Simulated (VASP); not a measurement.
# Run report: ZnS, potential calculation (part 1 of 2)

System: ZnS (Imm2, 4 atoms in the cell).
Method: Kohn-Sham DFT of a periodic cell, LDA, VASP PAW LDA potentials, recommended, no spin polarisation (VASP 6.6.1).

The structure was built on a prototype by a generator; it need not be a known phase.

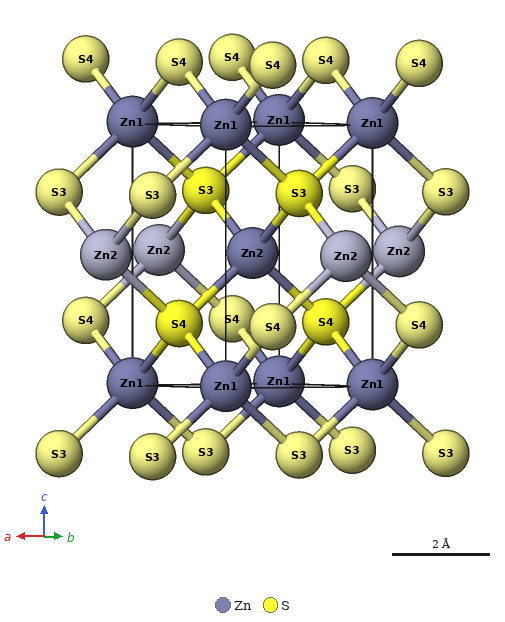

*The structure (ball-and-stick view of the cell of the calculation, set on other vectors, seen at an oblique angle; neighbours outside the cell are drawn fainter; atoms are numbered from 1 in the order of the input).*

### INCAR
```
PREC     = Accurate       # precision mode
ENCUT    = 220            # plane-wave cutoff, eV
EDIFF    = 1E-7           # SCF threshold, eV
ISMEAR   = 0              # smearing method
SIGMA    = 0.02           # smearing width, eV
LREAL    = F              # projectors in reciprocal space
LASPH    = T              # aspherical terms in the spheres
NELM     = 100            # most SCF steps
ALGO     = Normal         # electronic algorithm
ISIF     = 2              # what is computed and relaxed
LWAVE    = F              # write WAVECAR
LCHARG   = T              # write CHGCAR
LVHAR    = T
```

### KPOINTS
```
Automatic mesh
0
Gamma
  3 2 3
```

### POSCAR
```
ZnS                                     
1.0
    3.8321619267      0.0000000000      0.0000000000
    0.0000000000      5.4194953700      0.0000000000
    0.0000000000      0.0000000000      3.5210469905
  Zn              S             
     2     2
Direct
     0.0000000000000000    0.9918010993637812    0.0000000000000000
     0.5000000000000000    0.4918010993637814    0.5000000000000000
     0.0000000000000000    0.2581989006362186    0.5000000000000000
     0.5000000000000000    0.7581989006362188    0.0000000000000000
```

Machine: 1 thread of Intel Xeon (Granite Rapids), 64 GiB of memory available, shared host.

Launch command:
```bash
cat potpaw_LDA.64/Zn/POTCAR potpaw_LDA.64/S/POTCAR > POTCAR
mpirun -np 1 vasp_std > vasp.out
```

### OSZICAR
```
N       E                     dE             d eps       ncg     rms          rms(c)
DAV:   1     0.141549566400E+03    0.14155E+03   -0.11194E+04   352   0.101E+03
DAV:   2    -0.762567873535E+01   -0.14918E+03   -0.14520E+03   394   0.243E+02
DAV:   3    -0.167201132782E+02   -0.90944E+01   -0.90743E+01   406   0.659E+01
DAV:   4    -0.168282046060E+02   -0.10809E+00   -0.10804E+00   412   0.731E+00
DAV:   5    -0.168296492729E+02   -0.14447E-02   -0.14446E-02   406   0.804E-01    0.121E+01
DAV:   6    -0.157566178946E+02    0.10730E+01   -0.31350E+00   448   0.462E+01    0.864E+00
DAV:   7    -0.157981142679E+02   -0.41496E-01   -0.22533E+00   364   0.739E+00    0.426E+00
DAV:   8    -0.157696918543E+02    0.28422E-01   -0.11736E-01   464   0.434E+00    0.123E+00
DAV:   9    -0.157680362019E+02    0.16557E-02   -0.24012E-02   428   0.213E+00    0.333E-01
DAV:  10    -0.157681231371E+02   -0.86935E-04   -0.11172E-03   394   0.268E-01    0.273E-01
DAV:  11    -0.157681308841E+02   -0.77470E-05   -0.41465E-05   424   0.427E-02    0.181E-01
DAV:  12    -0.157681256680E+02    0.52161E-05   -0.97615E-05   498   0.149E-01    0.451E-02
DAV:  13    -0.157681269229E+02   -0.12550E-05   -0.14748E-05   400   0.464E-02    0.257E-02
DAV:  14    -0.157681268787E+02    0.44238E-07   -0.11856E-06   400   0.718E-03    0.804E-03
DAV:  15    -0.157681267991E+02    0.79636E-07   -0.47969E-07   334   0.137E-02
   1 F= -.15768127E+02 E0= -.15768127E+02  d E =-.148914E-17
```

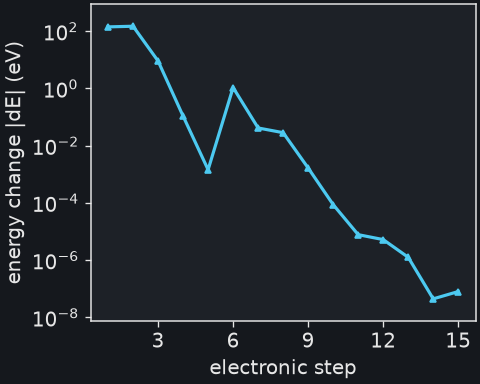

*Convergence of the self-consistent field: energy change |dE| against the electronic step.*

It takes 15 electronic steps. The density is held fixed in the first few steps, and dE rises again when its update begins.

### Parts of OUTCAR
```
PREC = Accurate
   ENCUT = 220
   EDIFF = 1E-7
   ISMEAR = 0
   LREAL = F
   LASPH = T
   NELM = 100
   ISIF = 2

 ion  position               nearest neighbor table
   1  0.000  0.992  0.000-   3 2.28   3 2.28   4 2.30   4 2.30
   2  0.500  0.492  0.500-   4 2.28   4 2.28   3 2.30   3 2.30
   3  0.000  0.258  0.500-   1 2.28   1 2.28   2 2.30   2 2.30
   4  0.500  0.758  0.000-   2 2.28   2 2.28   1 2.30   1 2.30

  LATTYP: Found a simple orthorhombic cell.
 ALAT       =     3.5210469905
 B/A-ratio  =     1.0883586436
 C/A-ratio  =     1.5391715545

  Lattice vectors:

 A1 = (   0.0000000000,   0.0000000000,   3.5210469905)
 A2 = (   3.8321619267,   0.0000000000,   0.0000000000)
 A3 = (   0.0000000000,   5.4194953700,   0.0000000000)

Analysis of symmetry for initial positions (statically):
=====================================================================
 Subroutine PRICEL returns following result:

  LATTYP: Found a body centered orthorhombic cell.
 ALAT       =     3.5210469905
 B/A-ratio  =     1.0883586436
 C/A-ratio  =     1.5391715545

  Lattice vectors:

 A1 = (  -1.9160809633,  -2.7097476850,  -1.7605234952)
 A2 = (   1.9160809633,  -2.7097476850,   1.7605234952)
 A3 = (  -1.9160809633,   2.7097476850,   1.7605234953)

   2 primitive cells build up your supercell.

 Routine SETGRP: Setting up the symmetry group for a
 simple orthorhombic supercell.

 Subroutine GETGRP returns: Found  4 space group operations
 (whereof  4 operations were pure point group operations)
 out of a pool of  8 trial point group operations.

The static configuration has the point symmetry C_2v.

Analysis of symmetry for dynamics (positions and initial velocities):
=====================================================================
 Subroutine PRICEL returns following result:

  LATTYP: Found a body centered orthorhombic cell.
 ALAT       =     3.5210469905
 B/A-ratio  =     1.0883586436
 C/A-ratio  =     1.5391715545

  Lattice vectors:

 A1 = (  -1.9160809633,  -2.7097476850,  -1.7605234952)
 A2 = (   1.9160809633,  -2.7097476850,   1.7605234952)
 A3 = (  -1.9160809633,   2.7097476850,   1.7605234953)

   2 primitive cells build up your supercell.

 Routine SETGRP: Setting up the symmetry group for a
 simple orthorhombic supercell.

 Subroutine GETGRP returns: Found  4 space group operations
 (whereof  4 operations were pure point group operations)
 out of a pool of  8 trial point group operations.

The dynamic configuration has the point symmetry C_2v.

 Subroutine INISYM returns: Found  4 space group operations
 (whereof  4 operations are pure point group operations),
 and found     2 'primitive' translations

----------------------------------------------------------------------------------------

                                     Primitive cell

  volume of cell :      36.5632

  direct lattice vectors                    reciprocal lattice vectors
    -1.916080963 -2.709747685 -1.760523495    -0.260949307 -0.184519025  0.000000000
     1.916080963 -2.709747685  1.760523495     0.000000000 -0.184519025  0.284006434
    -1.916080963  2.709747685  1.760523495    -0.260949307  0.000000000  0.284006434

  length of vectors
     3.756799403  3.756799403  3.756799403     0.319596326  0.338684108  0.385686655

  position of ions in fractional coordinates (direct lattice)
     0.008198901  0.008198901  0.000000000
     0.741801099  0.241801099  0.500000000

  ion indices of the primitive-cell ions
   primitive index   ion index
                 1           1
                 2           4

----------------------------------------------------------------------------------------

 KPOINTS: Automatic mesh

Automatic generation of k-mesh.
 Grid dimensions read from file:
 generate k-points for:    3    2    3

 Generating k-lattice:

  Cartesian coordinates                     Fractional coordinates (reciprocal lattice)
     0.086983102  0.000000000  0.000000000     0.333333333  0.000000000  0.000000000
     0.000000000  0.092259512  0.000000000     0.000000000  0.500000000  0.000000000
     0.000000000  0.000000000  0.094668811     0.000000000  0.000000000  0.333333333

  Length of vectors
     0.086983102  0.092259512  0.094668811

  Shift w.r.t. Gamma in fractional coordinates (k-lattice)
     0.000000000  0.000000000  0.000000000

 Subroutine IBZKPT returns following result:
 ===========================================

 Found      8 irreducible k-points:

 Following reciprocal coordinates:
            Coordinates               Weight
  0.000000  0.000000  0.000000      1.000000
  0.333333  0.000000  0.000000      2.000000
  0.000000  0.500000  0.000000      1.000000
  0.333333  0.500000  0.000000      2.000000
  0.000000  0.000000  0.333333      2.000000
  0.333333  0.000000  0.333333      4.000000
  0.000000  0.500000  0.333333      2.000000
  0.333333  0.500000  0.333333      4.000000
   k-points           NKPTS =      8   k-points in BZ     NKDIM =      8   number of bands    NBANDS=     22
   number of dos      NEDOS =    301   number of ions     NIONS =      4
   total plane-waves  NPLWV =  10080
   dimension x,y,z NGX =    20 NGY =   28 NGZ =   18
   dimension x,y,z NGXF=    40 NGYF=   56 NGZF=   36
   ions per type =               2   2
   NGX,Y,Z   is equivalent  to a cutoff of   8.68,  8.59,  8.50 a.u.
   NGXF,Y,Z  is equivalent  to a cutoff of  17.35, 17.18, 17.00 a.u.
 SYSTEM =  unknown system
   PREC   = accura    normal or accurate (medium, high low for compatibility)
   ISTART =      0    job   : 0-new  1-cont  2-samecut
   ICHARG =      2    charge: 1-file 2-atom 10-const
   ISPIN  =      1    spin polarized calculation?
   LNONCOLLINEAR =      F non collinear calculations
   LSORBIT =      F    spin-orbit coupling
   LASPH  =      T    aspherical Exc in radial PAW
   ENCUT  =  220.0 eV  16.17 Ry    4.02 a.u.   4.63  6.55  4.26*2*pi/ulx,y,z
   NELM   =    100;   NELMIN=  2; NELMDL= -5     # of ELM steps
   EDIFF  = 0.1E-06   stopping-criterion for ELM
   LREAL  =      F    real-space projection
   EDIFFG = 0.1E-05   stopping-criterion for IOM
   NSW    =      0    number of steps for IOM
   IBRION =     -1    ionic relax: 0-MD 1-quasi-New 2-CG
   NFREE  =      0    steps in history (QN), initial steepest desc. (CG)
   ISIF   =      2    stress and relaxation
   ISYM   =      2    0-nonsym 1-usesym 2-fastsym
   POTIM  = 0.5000    time-step for ionic-motion
   TEBEG  =    0.0;   TEEND  =   0.0 temperature during run
   PSTRESS=    0.0 pullay stress
   NELECT =      36.0000    total number of electrons
   NUPDOWN=      -1.0000    fix difference up-down
   EMIN   =  10.00;   EMAX   =-10.00  energy-range for DOS
   EFERMI =   0.00;   METHOD = LEGACY
   ISMEAR =     0;   SIGMA  =   0.02  broadening in eV -4-tet -1-fermi 0-gaus
   EFERMI_NEDOS =   21; number of points for ismear=-14 and -15
   IALGO  =     38    algorithm
   IMIX   =      4    mixing-type and parameters
     AMIX     =   0.40;   BMIX     =  1.00
     AMIX_MAG =   1.60;   BMIX_MAG =  1.00
  volume/ion in A,a.u.               =      18.28       123.37
  Fermi-wavevector in a.u.,A,eV,Ry     =   1.292660  2.442772 22.734909  1.670969
  Thomas-Fermi vector in A             =   2.424354
   LORBIT       =      0    0 simple, 1 ext, 2 COOP (PROOUT), +10 PAW based schemes
   GGA     = CA    functional components
   LHFCALC =     F    Hartree Fock is set to
   AEXX    =    0.0000 exact exchange contribution
   IVDW    =     0    specifies the selected vdW correction
   LEPSILON=     F    determine dielectric tensor
   LRPA    =     F    only Hartree local field effects (RPA)
 non-spin polarized calculation
 Gauss-broadening in eV      SIGMA  =   0.02
  energy-cutoff  :      220.00
  volume of cell :       73.13
 maximum number of plane-waves:       554
 NGX is ok and might be reduce to    18
   NGX =  9   NGY = 13   NGZ =  9

 number of electron      35.9999926 magnetization
```

Run time: the VASP run behind this (4 atoms in its input) took 3.3 s of wall time on one MPI rank of Intel Xeon 6975P-C (Granite Rapids). The machine was shared, so the time is rough.
